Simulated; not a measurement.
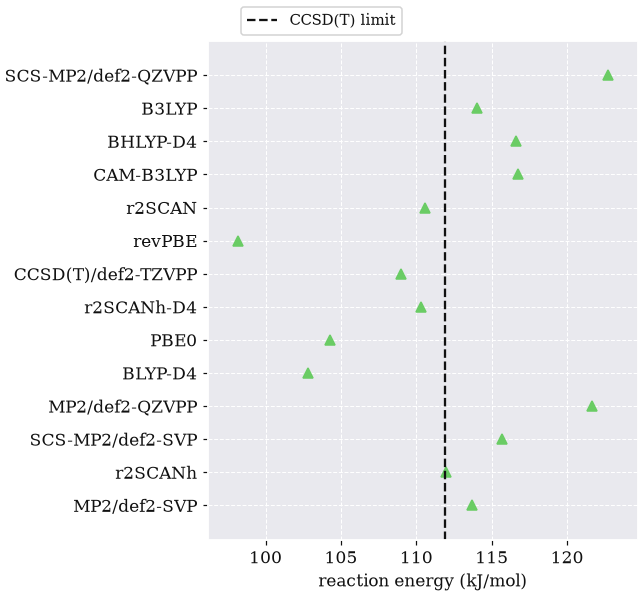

Electronic reaction energy of CH₅ClSi (C[SiH2]Cl) + CH₅FSi (C[SiH2]F) → C₂H₉FSi₂ (C[SiH2][SiH](C)F) + HCl (Cl) (SMILES in brackets) at several levels (functionals in def2-TZVPP unless a basis is named), isolated molecules at PBE0-D4 triple-zeta geometries, minima by their frequencies, no zero-point or thermal terms. The line is frozen-core CCSD(T) at the basis limit (MP2 extrapolated from triple and quadruple zeta, plus CCSD(T) less MP2 in a smaller set). No dispersion term is added to B3LYP, CAM-B3LYP, r2SCAN, revPBE, PBE0 and r2SCANh. The distance of SCS-MP2/def2-QZVPP, CCSD(T)/def2-TZVPP, MP2/def2-QZVPP, SCS-MP2/def2-SVP and MP2/def2-SVP to the limit includes basis error.

### Which level comes closest to the line (CCSD(T) limit), and which misses most?

Closest r2SCANh (112.0 kJ/mol), against 111.9 kJ/mol; farthest revPBE (98.1 kJ/mol).

### Give the values.

| level | kJ/mol | less CCSD(T) limit |
| --- | --- | --- |
| SCS-MP2/def2-QZVPP | 122.7 | 10.8 |
| B3LYP | 114.0 | 2.1 |
| BHLYP-D4 | 116.6 | 4.7 |
| CAM-B3LYP | 116.7 | 4.8 |
| r2SCAN | 110.6 | −1.3 |
| revPBE | 98.1 | −13.8 |
| CCSD(T)/def2-TZVPP | 109.0 | −2.9 |
| r2SCANh-D4 | 110.3 | −1.6 |
| PBE0 | 104.3 | −7.6 |
| BLYP-D4 | 102.8 | −9.1 |
| MP2/def2-QZVPP | 121.7 | 9.8 |
| SCS-MP2/def2-SVP | 115.7 | 3.8 |
| r2SCANh | 112.0 | 0.1 |
| MP2/def2-SVP | 113.7 | 1.8 |
| CCSD(T) limit | 111.9 | 0.0 |

Caveats: one conformer of each flexible molecule.
